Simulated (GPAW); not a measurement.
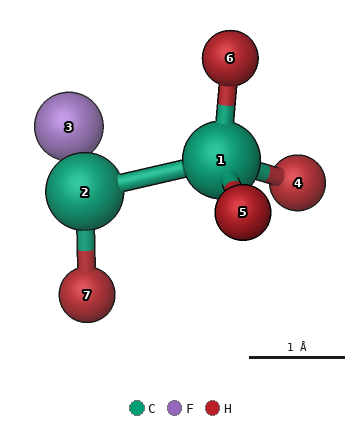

**Figure 1.** The starting structure (ball-and-stick view, seen at a tilt; atoms are numbered from 1 in the order of the input). Sticks are drawn by distance; a stretched bond gets none, so the picture shows separate pieces.

Geometry relaxation of C2H4F (charge −1) (part 1 of 5)

- system: C2H4F, charge −1
- method: C09-vdW/real-space grid, scalar-relativistic datasets (GPAW 26.7.0)

The geometry comes from this level: GFN2-xTB.

## Input (run.py)
```python
from ase.io import read, write
from ase.optimize import QuasiNewton
from gpaw import GPAW

atoms = read('run.sdf')
atoms.set_cell([13.0, 13.0, 13.0])
atoms.center()

dft = GPAW(mode='fd',
           h=0.18,
           xc={'name': 'C09-vdW', 'backend': 'libvdwxc'},
           charge=-1,
           maxiter=100,
           symmetry='off',
           txt='-')
atoms.calc = dft

opt = QuasiNewton(atoms, trajectory='run.traj')
converged = opt.run(fmax=0.02, steps=40)
print('Converged:', converged)
print(f'Final energy = {atoms.get_potential_energy():.5f} eV')
print(f'r(C1-C0): {atoms.get_distance(1, 0):.4f} Ang')
print(f'r(H5-C0)                {atoms.get_distance(5, 0):.4f} Ang')
write('relaxed.xyz', atoms)
```

## File run.sdf
```

     RDKit          3D

  7  6  0  0  0  0  0  0  0  0999 V2000
   -0.4930    0.3603   -0.0919 C   0  0  0  0  0  0  0  0  0  0  0  0
    0.9690   -0.0473    0.1287 C   0  0  0  0  0  0  0  0  0  0  0  0
    0.8980   -1.1189    1.1932 F   0  0  0  0  0  0  0  0  0  0  0  0
   -1.2115   -0.4571   -0.3218 H   0  0  0  0  0  0  0  0  0  0  0  0
   -0.5274    1.0673   -0.9305 H   0  0  0  0  0  0  0  0  0  0  0  0
   -0.8806    0.8789    0.7942 H   0  0  0  0  0  0  0  0  0  0  0  0
    1.2455   -0.6832   -0.7721 H   0  0  0  0  0  0  0  0  0  0  0  0
  2  1  1  0
  3  2  1  0
  4  1  1  0
  5  1  1  0
  6  1  1  0
  7  2  1  0
M  CHG  1   2  -1
M  END
$$$$
```

Machine: 1 thread of Arm Neoverse V1, 24 GiB of memory available, shared host.

Launched with:
```bash
python run.py
```

## The program's output
```
__  _  _
 | _ |_)|_||  |
 |__||  | ||/\| - 26.7.0

units:  Angstrom and eV
cores:  1
OpenMP: False

Versions:
  Python: 3.12.14
  ASE:    3.29.0
  Numpy:  2.5.5
  Scipy:  1.18.1
  Libxc:  7.0.0

        _gpaw.cpython-312-aarch64-linux-gnu.so

Input parameters:
  mode=FD(),
  charge=-1,
  h=0.18,
  maxiter=100,
  symmetry=Symmetry(point_group=False, time_reversal=False),
  xc=XC(name='C09-vdW', backend='libvdwxc')

Diagonalizing LCAO Hamiltonian
Converting LCAO to fd mode
         .-------------------------------.
        /|                               |
       / |                               |
      /  |                               |
     /   |                               |
    /    |                               |
   /     |                               |
  /      |                               |
 *       |                               |
 |       |                               |
 |       |                               |
 |       |         H  F                  |
 |       |          C  C                 |
 |       |        H H                    |
 |       |              H                |
 |       |                               |
 |       .-------------------------------.
 |      /                               /
 |     /                               /
 |    /                               /
 |   /                               /
 |  /                               /
 | /                               /
 |/                               /
 *-------------------------------*

Atoms  # Å, Bohr magnetons
|   | symbol |        x |        y |        z |    initial magnetic moments |
|---|--------|----------|----------|----------|-----------------------------|
| 0 |      C | 5.990000 | 6.886100 | 6.276750 | ( 0.0000,  0.0000,  0.0000) |
| 1 |      C | 7.452000 | 6.478500 | 6.497350 | ( 0.0000,  0.0000,  0.0000) |
| 2 |      F | 7.381000 | 5.406900 | 7.561850 | ( 0.0000,  0.0000,  0.0000) |
| 3 |      H | 5.271500 | 6.068700 | 6.046850 | ( 0.0000,  0.0000,  0.0000) |
| 4 |      H | 5.955600 | 7.593100 | 5.438150 | ( 0.0000,  0.0000,  0.0000) |
| 5 |      H | 5.602400 | 7.404700 | 7.162850 | ( 0.0000,  0.0000,  0.0000) |
| 6 |      H | 7.728500 | 5.842600 | 5.596550 | ( 0.0000,  0.0000,  0.0000) |

Unit cell  # Å
| periodic |         x |         y |         z |   lengths |    angles |
|----------|-----------|-----------|-----------|-----------|-----------|
|       no | 13.000000 |  0.000000 |  0.000000 | 13.000000 | 90.000000 |
|       no |  0.000000 | 13.000000 |  0.000000 | 13.000000 | 90.000000 |
|       no |  0.000000 |  0.000000 | 13.000000 | 13.000000 | 90.000000 |

Number of symmetries: 1
Symmetry operations  # r_c * U_cc + t_c -> r_c
|   | kind |            matrix            |
|---|------|------------------------------|
| 0 |  E   |  1, 0, 0,  0, 1, 0,  0, 0, 1 |

BZ-sampling:
  Number of BZ points: 1
  Number of IBZ points: 1

  Monkhorst-Pack size: [1, 1, 1]
  Monkhorst-Pack shift: [0, 0, 0]

K-points  # in reciprocal-cell coordinates
|   |                                coordinates |     weight |
|---|--------------------------------------------|------------|
| 0 | (  0.00000000,   0.00000000,   0.00000000) | 1.00000000 |

Uniform wave function grid shape: (np.int64(71), np.int64(71), np.int64(71))
Spin-components: 1 (collinear spins)
Bands:           16
Projectors:      27
Spin-degeneracy: 2
Datatype:        float64

  Storage: CPU
  Wave functions: 45_812_608 bytes (45_812_608 per core)

Parallelization:
  kpt:    1
  domain: 1
  band:   1

Density:
  Valence electrons: 19.0
  Components: 1
  Grid points: [72 72 72]
  Charge: -1.0  # |e|

Potential:
  Grid points: [72 72 72]

species:
  C:
    name:    Carbon
    Z:       6.0
    valence: 4
    core:    2
    charge:  0.0  # [|e|]
    file:    C.PBE.gz
    compensation charges:
      type: gauss
      rc: 0.20  # [Å]
      lmax: 2
    cutoffs:
      filter: 1.14  # [Å]
      core: 1.14  # [Å]
    projectors
    | kind |    occ | energy [eV] | rcut [Å] |
    |------|--------|-------------|----------|
    |   2s |  2.000 |     -13.751 |    0.635 |
    |   2p |  2.000 |      -5.284 |    0.635 |
    |    s |        |      13.461 |    0.635 |
    |    p |        |      21.927 |    0.635 |
    |    d |        |       0.000 |    0.635 |

    Using partial waves for C as LCAO basis

  F:
    name:    Fluorine
    Z:       9.0
    valence: 7
    core:    2
    charge:  0.0  # [|e|]
    file:    F.PBE.gz
    compensation charges:
      type: gauss
      rc: 0.20  # [Å]
      lmax: 2
    cutoffs:
      filter: 1.14  # [Å]
      core: 0.74  # [Å]
    projectors
    | kind |    occ | energy [eV] | rcut [Å] |
    |------|--------|-------------|----------|
    |   2s |  2.000 |     -29.898 |    0.635 |
    |   2p |  5.000 |     -11.110 |    0.635 |
    |    s |        |      -2.687 |    0.635 |
    |    p |        |      16.102 |    0.635 |
    |    d |        |       0.000 |    0.635 |

    Using partial waves for F as LCAO basis

  H:
    name:    Hydrogen
    Z:       1.0
    valence: 1
    core:    0
    charge:  0.0  # [|e|]
    file:    H.PBE.gz
    compensation charges:
      type: gauss
      rc: 0.15  # [Å]
      lmax: 2
    cutoffs:
      filter: 0.85  # [Å]
      core: 0.53  # [Å]
    projectors
    | kind |    occ | energy [eV] | rcut [Å] |
    |------|--------|-------------|----------|
    |   1s |  1.000 |      -6.494 |    0.476 |
    |    s |        |      20.717 |    0.476 |
    |    p |        |       0.000 |    0.476 |

    Using partial waves for H as LCAO basis

Reference energy: -4819.297665  # eV

eigensolver:
  PPCG
  Converge bands: occupied
  niter=2

density mixing:
  MSR1-Mixer
  Pratt-step length: 0.05
  Maximum mixing coefficient: 0.75
  Old densities: 10
  SVD Regularization: 0.005
  Good broyden scale: 1.0
  Trust region scale: 1.0
  Backstep threshold: 4.0
  History deletion threshold: 6.0
  Fourier metric: weight=20.0, sigma=0.015

occupation numbers:
  # Zero width

FastPoissonSolver using
    Stencil: 6*3+1=19 point O(h^6) finite-difference Laplacian
    FFT axes: []
    FST axes: [np.int64(0), np.int64(1), np.int64(2)]

xc functional:
  name: vdW-C09 with libvdwxc
  Mode: serial
  Semilocal: GGA_X_C09X+LDA_C_PW with 2 nearest neighbor stencil
  Corresponding non-local functional: vdW-DF
  Local blocksize: 144 x 144 x 144
  PAW datasets: PBE
interpolation: tri-quintic # 5. degree polynomial

Initialization done in: 6.477 s

convergence criteria:
- Maximum [total energy] change in last 3 cyles: 0.0005 eV / valence electron
- Maximum integral of absolute [dens]ity change: 0.0001 electrons / valence electron
- Maximum integral of absolute [eigenst]ate change: 4e-08 eV^2 / valence electron
maximum number of iterations: 100

SCF iterations
|iter     |     time |      energy | eigst |  dens |
|---------|----------|-------------|-------|-------|
|iter:   1| 00:00:08 |  -27.771155 | +1.12 |       |
|iter:   2| 00:00:13 |  -27.645291 | -0.13 | -0.77 |
|iter:   3| 00:00:18 |  -26.634455 | +0.19 | -0.80 |
|iter:   4| 00:00:23 |  -26.671679 | -0.30 | -1.40 |
|iter:   5| 00:00:29 |  -26.680645 | -0.86 | -1.73 |
|iter:   6| 00:00:34 |  -26.687375 | -1.28 | -2.02 |
|iter:   7| 00:00:39 |  -26.689800c| -1.68 | -2.42 |
|iter:   8| 00:00:45 |  -26.690936c| -2.01 | -2.92 |
|iter:   9| 00:00:50 |  -26.691463c| -2.33 | -3.12 |
|iter:  10| 00:00:55 |  -26.691675c| -2.52 | -3.19 |
|iter:  11| 00:01:01 |  -26.691858c| -2.81 | -3.09 |
|iter:  12| 00:01:06 |  -26.691907c| -3.18 | -3.40 |
|iter:  13| 00:01:11 |  -26.691881c| -3.36 | -3.56 |
|iter:  14| 00:01:17 |  -26.691926c| -3.64 | -3.59 |
|iter:  15| 00:01:22 |  -26.691913c| -3.95 | -4.12c|
|iter:  16| 00:01:28 |  -26.691937c| -4.21 | -4.17c|
|iter:  17| 00:01:33 |  -26.691926c| -4.50 | -4.02c|
|iter:  18| 00:01:38 |  -26.691925c| -4.83 | -4.56c|
|iter:  19| 00:01:44 |  -26.691924c| -5.12 | -4.73c|
|iter:  20| 00:01:49 |  -26.691921c| -5.31 | -4.97c|
|iter:  21| 00:01:54 |  -26.691923c| -5.67 | -5.16c|
|iter:  22| 00:02:00 |  -26.691921c| -5.82 | -4.98c|
|iter:  23| 00:02:05 |  -26.691922c| -6.14 | -5.40c|
|iter:  24| 00:02:10 |  -26.691922c| -6.44 | -5.32c|
|iter:  25| 00:02:16 |  -26.691921c| -6.67 | -5.11c|
|iter:  26| 00:02:21 |  -26.691921c| -6.83 | -5.42c|
|iter:  27| 00:02:26 |  -26.691921c| -7.10 | -5.91c|
|iter:  28| 00:02:32 |  -26.691921c| -7.35 | -5.97c|
|iter:  29| 00:02:37 |  -26.691920c| -7.47c| -5.97c|

Converged in 29 steps
SCF loop duration: 150.518 s (5.190 s/step)
Energy contributions relative to reference atoms: (reference = -4819.297665)

Energy contributions:
  Kinetic:          33.482935
  Coulomb:         -33.217487
  Zero:              0.363520
  External:          0.000000
  Xc:              -27.320888
  Entropy:           0.000000
  Spinorbit:         0.000000
  ----------------------------
  Free energy:     -26.691920
  Extrapolated:    -26.691920

dipole moment: (-7.366817, -6.472088, -6.872767)  # |e|*Ang

Fermi level: 2.278
Eigenvalues  # (at kpt = [0.000, 0.000, 0.000])
| band index |      eig [eV] | occ [0-2] |
|------------|---------------|-----------|
|          0 |       -22.255 |     2.000 |
|        ... |               |           |
|          2 |        -8.540 |     2.000 |
|          3 |        -5.431 |     2.000 |
|          4 |        -4.794 |     2.000 |
|          5 |        -4.257 |     2.000 |
|          6 |        -3.581 |     2.000 |
|          7 |        -2.925 |     2.000 |
|          8 |        -1.614 |     2.000 |
|          9 |         1.919 |     2.000 |
|         10 |         2.637 |     0.000 |
|         11 |         3.030 |     0.000 |
|         12 |         3.108 |     0.000 |
|         13 |         3.202 |     0.000 |
|         14 |         3.571 |     0.000 |
|         15 |         3.655 |     0.000 |

Gap: 0.718 eV
Transition (v -> c):
  (s=0, k=0, n=9, [0.00, 0.00, 0.00]) -> (s=0, k=0, n=10, [0.00, 0.00, 0.00])
No difference between direct/indirect transitions
vacuum-level: 0.000  # V

Forces  # eV/Ang
|        x |        y |        z |
|----------|----------|----------|
|  0.71562 |  0.04226 |  0.30984 |  # C    0
| -0.35052 | -0.58142 | -0.34271 |  # C    1
| -0.12874 |  0.20386 | -0.28343 |  # F    2
| -0.21153 | -0.42134 | -0.05530 |  # H    3
|  0.01742 |  0.21375 | -0.19257 |  # H    4
| -0.12775 |  0.16150 |  0.14436 |  # H    5
|  0.00799 |  0.31533 |  0.33056 |  # H    6

Force computation time: 0.067  # s
                Step[ FC]     Time          Energy          fmax
BFGSLineSearch:    0[  0] 00:02:37      -26.691920       0.7810
         .-------------------------------.
        /|                               |
       / |                               |
      /  |                               |
     /   |                               |
    /    |                               |
   /     |                               |
  /      |                               |
 *       |                               |
 |       |                               |
 |       |                               |
 |       |         H  F                  |
 |       |          C  C                 |
 |       |        H H   H                |
 |       |                               |
 |       |                               |
 |       .-------------------------------.
 |      /                               /
 |     /                               /
 |    /                               /
 |   /                               /
 |  /                               /
 | /                               /
 |/                               /
 *-------------------------------*

Atoms  # Å, Bohr magnetons
|   | symbol |        x |        y |        z |    initial magnetic moments |
|---|--------|----------|----------|----------|-----------------------------|
| 0 |      C | 6.061562 | 6.890326 | 6.307734 | ( 0.0000,  0.0000,  0.0000) |
| 1 |      C | 7.416948 | 6.420358 | 6.463079 | ( 0.0000,  0.0000,  0.0000) |
| 2 |      F | 7.368126 | 5.427286 | 7.533507 | ( 0.0000,  0.0000,  0.0000) |
| 3 |      H | 5.250347 | 6.026566 | 6.041320 | ( 0.0000,  0.0000,  0.0000) |
| 4 |      H | 5.957342 | 7.614475 | 5.418893 | ( 0.0000,  0.0000,  0.0000) |
| 5 |      H | 5.589625 | 7.420850 | 7.177286 | ( 0.0000,  0.0000,  0.0000) |
| 6 |      H | 7.729299 | 5.874133 | 5.629606 | ( 0.0000,  0.0000,  0.0000) |

Unit cell  # Å
| periodic |         x |         y |         z |   lengths |    angles |
|----------|-----------|-----------|-----------|-----------|-----------|
|       no | 13.000000 |  0.000000 |  0.000000 | 13.000000 | 90.000000 |
|       no |  0.000000 | 13.000000 |  0.000000 | 13.000000 | 90.000000 |
|       no |  0.000000 |  0.000000 | 13.000000 | 13.000000 | 90.000000 |

Initialization done in: 4.168 s

convergence criteria:
- Maximum [total energy] change in last 3 cyles: 0.0005 eV / valence electron
- Maximum integral of absolute [dens]ity change: 0.0001 electrons / valence electron
- Maximum integral of absolute [eigenst]ate change: 4e-08 eV^2 / valence electron
maximum number of iterations: 100
```

Time and hardware: the GPAW run behind this (7 atoms in its input) took 42 min of wall time on one thread of Arm Neoverse V1. The machine was shared with other jobs, which can slow a run.
